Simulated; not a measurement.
# Na_Ga in GaN: formation energy and charge states

Na on a Ga site (Na_Ga) in GaN (F4̄3m), in a supercell of 54 atoms. The total energies were computed with r²SCAN. Formation energies are given with chemical potentials of the pure elements. For Ga that is the Ga-rich limit. Other conditions shift all charge states alike, by an amount that depends on the compounds of Na too. The solid line is the lowest formation energy, dotted lines continue each charge state, and the slope is the charge.

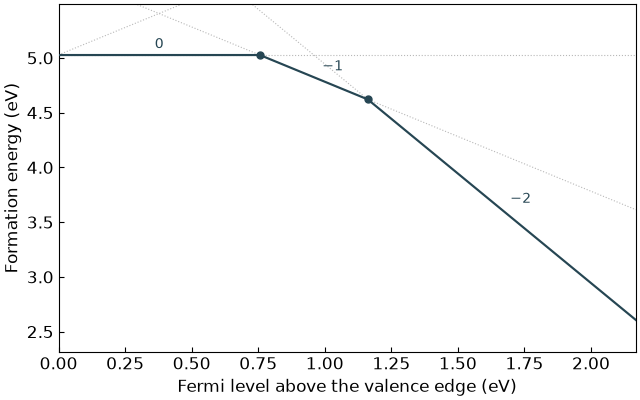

From the valence edge to the conduction edge the lowest charge state goes 0 → −1 → −2. The transition levels are ε(0/−1) = 0.76 eV and ε(−1/−2) = 1.16 eV above the valence edge. ε(+1/0) lies less than 0.2 eV outside the gap, too little to rule it out inside.

Charge states from +1 to −2 were run. The corrections for finite cell size reach 1.17 eV. The gap is 2.17 eV in r²SCAN, as a rule still less than the measured one. Na is taken from the pure element. If one of its compounds is more stable under these conditions, the defect costs more, by the same amount in every charge state.

Wall times in the study that this comes from, which may hold more runs than are used here, all on 4 threads of Arm Neoverse V1, shared host:

| run | level | formula | atoms | charge | k-mesh | cutoff | runs | wall time |
| --- | --- | --- | --- | --- | --- | --- | --- | --- |
| relaxation of atoms | r2SCAN | NaGa26N27 | 54 | -2 | 2×2×2 | 500 eV | 1 | 5.8 min |
| relaxation of atoms | r2SCAN, spin-polarised | NaGa26N27 | 54 | -1 | 2×2×2 | 500 eV | 1 | 24 min |
| relaxation of atoms | r2SCAN | NaGa26N27 | 54 | 0 | 2×2×2 | 500 eV | 1 | 8.8 min |
| relaxation of atoms | r2SCAN, spin-polarised | NaGa26N27 | 54 | 0 | 2×2×2 | 500 eV | 1 | 19 min |
| relaxation of atoms | r2SCAN, spin-polarised | NaGa26N27 | 54 | +1 | 2×2×2 | 500 eV | 2 | 15 to 43 min each |
| relaxation of atoms | r2SCAN | GaN | 2 | 0 | 6×6×6 | 500 eV | 1 | 1.6 s |
| SCF, from a saved state | r2SCAN | NaGa26N27 | 54 | -2 | 2×2×2 | 500 eV | 1 | 53 s |
| SCF, from a saved state | r2SCAN | NaGa26N27 | 54 | 0 | 2×2×2 | 500 eV | 5 | 57 s to 2.4 min each |
| SCF and fields at the nuclei, from a saved state | r2SCAN, spin-polarised | NaGa26N27 | 54 | -1 | 2×2×2 | 500 eV | 1 | 4.7 min |
| SCF and fields at the nuclei, from a saved state | r2SCAN, spin-polarised | NaGa26N27 | 54 | 0 | 2×2×2 | 500 eV | 1 | 2.2 min |
| SCF and fields at the nuclei, from a saved state | r2SCAN, spin-polarised | NaGa26N27 | 54 | +1 | 2×2×2 | 500 eV | 2 | 2 min each |
| SCF and bands | r2SCAN | GaN | 2 | 0 | 6×6×6 | 500 eV | 1 | 1.7 s |
| place-levels (post-processing) | r2SCAN | NaGa26N27 | 54 | 0 | – | – | 1 | 0.68 s |

Each time is that of one step. Some steps read the files of earlier runs, which need not all be listed here.
